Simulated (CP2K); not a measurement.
# GeSiH3ClO (SMILES Cl[SiH]1[O][GeH2]1): GFN1-xTB

What is the vertical ionisation energy of GeSiH3ClO at GFN1-xTB? 

Program for the calculation: CP2K 2026.2.

6 further runs of the same task are left out: 3 that didn't finish, 3 set aside as unsound or not needed.

### Step 1. The structure to begin with

The species is GeSiH3ClO (7 atoms), meant as a singlet with charge 0. SMILES: `Cl[SiH]1[O][GeH2]1`. The shape is that of a PBE0-D4/def2-TZVP optimisation.

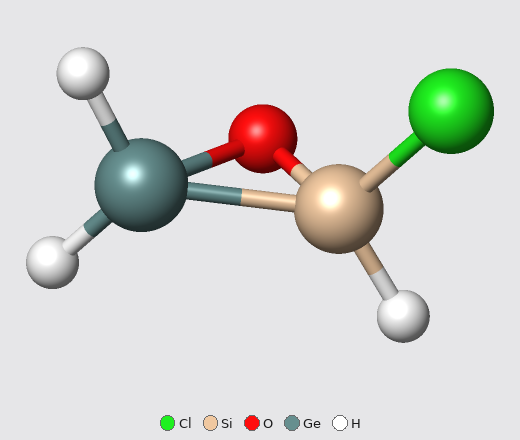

The structure, seen from a chosen angle (chlorine green, silicon light orange, oxygen red, germanium teal, hydrogen white).

### Step 2. A single-point energy at GFN1-xTB

Input file qs.inp:

```
&GLOBAL
    PROJECT qs
    RUN_TYPE ENERGY
    PRINT_LEVEL MEDIUM
&END GLOBAL
&FORCE_EVAL
    METHOD Quickstep
    &DFT
        CHARGE 0
        MULTIPLICITY 1
        ! Quickstep
        &QS
            METHOD XTB
            EPS_DEFAULT 1.0E-10
            &XTB
                GFN_TYPE 1
                CHECK_ATOMIC_CHARGES F
            &END XTB
        &END QS
        ! isolated system
        &POISSON
            PERIODIC NONE
            POISSON_SOLVER ANALYTIC
        &END POISSON
        ! SCF settings
        &SCF
            SCF_GUESS ATOMIC
            EPS_SCF 1.0E-07
            MAX_SCF 40
            &OT ON
                MINIMIZER CG
                PRECONDITIONER FULL_SINGLE_INVERSE
            &END OT
            &OUTER_SCF
                EPS_SCF 1.0E-07
                MAX_SCF 10
            &END OUTER_SCF
        &END SCF
        ! extra output
        &PRINT
            &MOMENTS
                PERIODIC F
                REFERENCE COM
                MAX_MOMENT 1
            &END MOMENTS
            &MO_CUBES
                NLUMO 3
                NHOMO -1
                WRITE_CUBE F
            &END MO_CUBES
            &HIRSHFELD OFF
            &END HIRSHFELD
        &END PRINT
    &END DFT
    ! atoms, cell and kinds
    &SUBSYS
        &CELL
            ABC [angstrom] 10.9 12.8 10
            PERIODIC NONE
        &END CELL
        &COORD
            UNIT bohr
            Cl     1.7890037    -4.7031504     1.2390934
            Si    -0.5089032    -1.9619137    -0.1923741
            O      0.7555125     0.0249444    -2.1871690
            Ge     0.0846597     2.1786652     0.6177515
            H     -2.9063988    -3.1972276    -0.9153833
            H     -1.7011315     4.2974262    -0.2422629
            H      2.6030977     3.2325655     1.5939840
        &END COORD
        &TOPOLOGY
            &CENTER_COORDINATES
            &END CENTER_COORDINATES
        &END TOPOLOGY
    &END SUBSYS
&END FORCE_EVAL
```

The run is started by

```bash
$ OMP_NUM_THREADS=1 cp2k.psmp qs.inp > qs.out
```

Output:

```text
CP2K| version string:                                       CP2K version 2026.2
[...]
 GLOBAL| Method name                                                        CP2K
[...]
 GLOBAL| Run type                                                         ENERGY
[...]
                             - Atoms:                                          7
[...]
                             - Spherical basis functions:                     37
[...]
 Number of electrons:                                                         24
[...]
     1 OT CG       0.80E-01    0.0     0.21383858       -13.7854847155 -1.38E+01
[...]
    37 OT CG       0.55E-01    0.0     0.00000009       -14.1923159749 -1.81E-13
  *** SCF run converged in    37 steps ***
[...]
 TB_DIPOLE| Moment [Debye]         -1.60789481      -0.31242489       2.52567742
 TB_DIPOLE| Derivative [a.u.]       0.00000000       0.00000000       0.00000000
[...]
 ENERGY| Total FORCE_EVAL ( QS ) energy [hartree]            -14.192315974937889
[...]
```

It took 1.7 s on 1 thread of Intel Xeon at 2.70GHz, shared host; peak memory 0.2 GiB.

### Step 3. The doublet cation

Input file job.inp:

```
&GLOBAL
  PROJECT job
  RUN_TYPE ENERGY
  PRINT_LEVEL MEDIUM
&END GLOBAL
&FORCE_EVAL
  METHOD Quickstep
  &DFT
    CHARGE 1
    MULTIPLICITY 2
    UKS T
    &QS
      METHOD XTB
      EPS_DEFAULT 1.0E-10
      &XTB
        GFN_TYPE 1
        CHECK_ATOMIC_CHARGES F
      &END XTB
    &END QS
    # cluster boundary conditions
    &POISSON
      PERIODIC NONE
      POISSON_SOLVER ANALYTIC
    &END POISSON
    &SCF
      SCF_GUESS ATOMIC
      EPS_SCF 1.0E-07
      MAX_SCF 40
      &OT
        MINIMIZER CG
        PRECONDITIONER FULL_SINGLE_INVERSE
      &END OT
      &OUTER_SCF
        EPS_SCF 1.0E-07
        MAX_SCF 10
      &END OUTER_SCF
    &END SCF
    # extra output
    &PRINT
      &MOMENTS
        PERIODIC F
        REFERENCE COM
        MAX_MOMENT 1
      &END MOMENTS
      &MO_CUBES
        NLUMO 3
        NHOMO -1
        WRITE_CUBE F
      &END MO_CUBES
      &HIRSHFELD OFF
      &END HIRSHFELD
    &END PRINT
  &END DFT
  &SUBSYS
    # box in angstrom
    &CELL
      ABC 10.9 12.8 10
      PERIODIC NONE
    &END CELL
    &COORD
      UNIT bohr
      Cl     1.7890037    -4.7031504     1.2390934
      Si    -0.5089032    -1.9619137    -0.1923741
      O      0.7555125     0.0249444    -2.1871690
      Ge     0.0846597     2.1786652     0.6177515
      H     -2.9063988    -3.1972276    -0.9153833
      H     -1.7011315     4.2974262    -0.2422629
      H      2.6030977     3.2325655     1.5939840
    &END COORD
    &TOPOLOGY
      &CENTER_COORDINATES
      &END CENTER_COORDINATES
    &END TOPOLOGY
  &END SUBSYS
&END FORCE_EVAL
```

The run is started by

```bash
$ OMP_NUM_THREADS=1 cp2k.psmp -i job.inp > job.out 2>&1
```

Output:

```text
CP2K| version string:                                       CP2K version 2026.2
[...]
 GLOBAL| Method name                                                        CP2K
[...]
 GLOBAL| Run type                                                         ENERGY
[...]
                             - Atoms:                                          7
[...]
                             - Spherical basis functions:                     37
[...]
 Number of electrons:                                                         12
[...]
     1 OT CG       0.80E-01    0.0     0.13658123       -13.1067409527 -1.31E+01
[...]
     6 OT CG       0.19E+00    0.0     0.00000005       -13.7045665995 -7.99E-13
  *** SCF run converged in     6 steps ***
[...]
 TB_DIPOLE| Moment [Debye]         -2.25749156       0.26050944       2.48763142
 TB_DIPOLE| Derivative [a.u.]       0.00000000       0.00000000       0.00000000
[...]
 ENERGY| Total FORCE_EVAL ( QS ) energy [hartree]            -13.704566599468723
[...]
```

It took 2.3 s on 1 thread of Intel Xeon at 2.70GHz, shared host; peak memory 0.2 GiB.

### Step 4. What came out

Level: GFN1-xTB.

| quantity | value |
| --- | --- |
| singlet GeSiH3ClO: total energy | -14.19232 Eh |
| singlet GeSiH3ClO: dipole moment (from atomic charges alone) | 3.01 D |
| singlet GeSiH3ClO: HOMO energy | -10.69 eV |
| singlet GeSiH3ClO: dispersion energy | -6.47 kJ/mol |
| doublet cation: total energy | -13.70457 Eh |
| doublet cation: HOMO energy (highest over α and β) | -15.88 eV |
| doublet cation: dispersion energy | -6.47 kJ/mol |
| vertical ionisation energy (to the doublet cation) | 13.272 eV |

What this shows: The vertical ionisation energy comes to 13.27 eV (306 kcal/mol). No empirical shift is applied, and without it xTB methods put this difference several eV too high. The dipole (singlet GeSiH3ClO) comes from point charges on the atoms alone, without atomic dipoles, so it is partial.
